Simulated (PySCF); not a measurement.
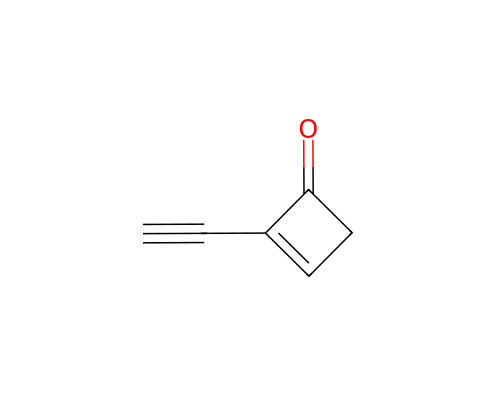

A structural formula.

**Transcribe the drawing into SMILES.**

C#CC1=CCC1=O

**Give the formula, hydrogens included.**

C6H4O.

**An optimisation with GFN2-xTB gave a structure of which point group?**

Cs.

More results for the same structure follow; atom numbers are the same in all pictures, views and colours differ. The computed structure is the end point of a GFN2-xTB optimisation. No frequency run is at hand to confirm it as a minimum.

## NMR shielding

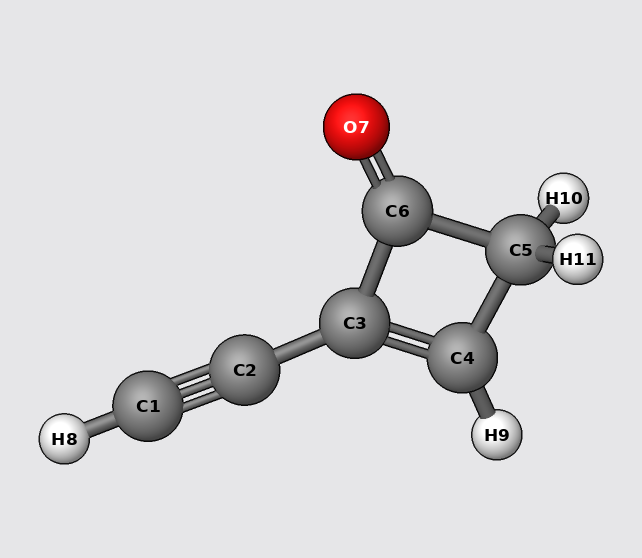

The questions are on isotropic NMR shieldings of the H atoms. No frequency run is at hand to confirm it as a minimum. Level of theory: GIAO PBE0/pcSseg-1 NMR shielding, non-relativistic, gas phase (PySCF 2.14.0).

List the isotropic NMR shieldings of the H atoms.

```csv
atom,σ (ppm)
H8,28.75
H9,23.28
H10,28.41
H11,28.41
```

## Electronic properties

No frequency run is at hand to confirm it as a minimum. Level of theory: PBE0/def2-SVPD, gas phase (PySCF 2.14.0). Excitations: vertical, linear response.

Computed properties:

- dipole moment: 3.40 D
- HOMO energy (Kohn–Sham orbital): −7.51 eV
- LUMO energy (Kohn–Sham orbital): −2.02 eV
- HOMO–LUMO gap: 5.48 eV
- mean static polarisability: 72.4 bohr³
- lowest vertical singlet excitation: 3.77 eV
- its oscillator strength: 0.000
- brightest of the 6 lowest singlets: 4.95 eV
- its oscillator strength: 0.13

## Ring current

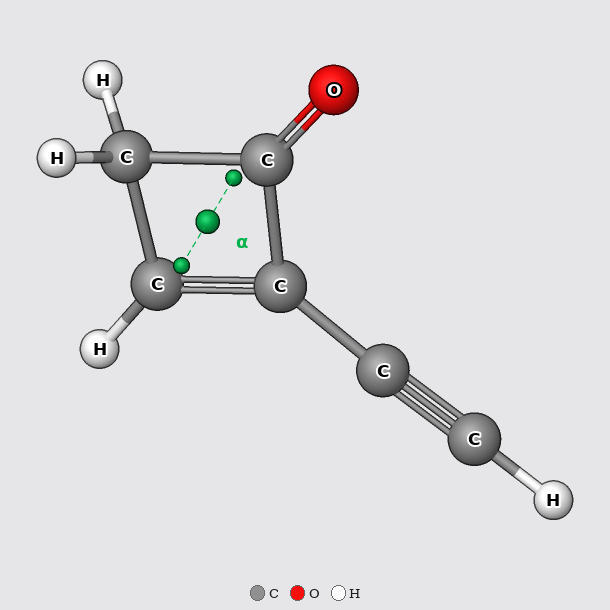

The small points mark where nucleus-independent chemical shifts (NICS) were computed: at the centre of each lettered ring and 1 Å above and below it. No frequency run is at hand to confirm it as a minimum. Method: GIAO PBE0/pcSseg-1 NMR shielding, non-relativistic, gas phase (PySCF 2.14.0).

Give NICS(0), NICS(1) and the out-of-plane component NICS(1)zz for each ring (means of the two sides).

| ring | members | NICS(0) | NICS(1) | NICS(1)zz |
| --- | --- | --- | --- | --- |
| α | C4 | 4.6 | −2.4 | 0.8 |

Values in ppm.

Wall times with 11 atoms in the input: PBE0/pcSseg-1 NMR shielding, 12 s; TDDFT PBE0/def2-SVPD, 17 s. They ran on one thread of Intel Xeon Platinum 8488C. Each time covers all that its run computed. The hosts were shared with other jobs.
